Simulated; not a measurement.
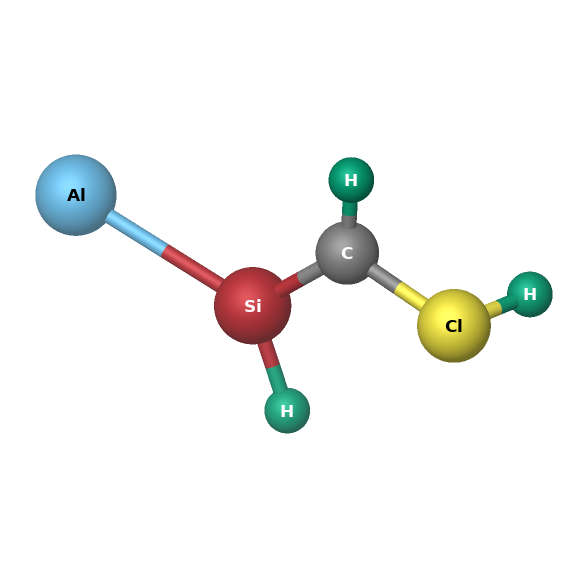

Rendered structure (ball-and-stick style).

The species has charge +1 and is a spin singlet. The computed structure is the end point of a PBE0-D4/def2-TZVP optimisation. No frequency run is at hand to confirm it as a minimum.

Q: Give the formula.

A: CH3AlClSi(+), 7 atoms: 1 carbon, 3 hydrogen, 1 aluminium, 1 chlorine and 1 silicon.

Q: Count the bonded pairs by element.

A: 1 Si–H, 1 C–Si, 1 Al–Si, 1 C–H, 1 C–Cl, 1 Cl–H. Sticks follow a distance rule.

Q: How many atoms are distinct by symmetry?

A: 7: 1 Al, 1 C, 1 Si, 1 Cl, 1 H, 1 H, 1 H.

Cost: the PBE0-D4/def2-TZVP run behind this (7 atoms in its input) needed 44 s of wall time on 2 threads of Arm Neoverse V1. The host was shared, and the program was a development build.
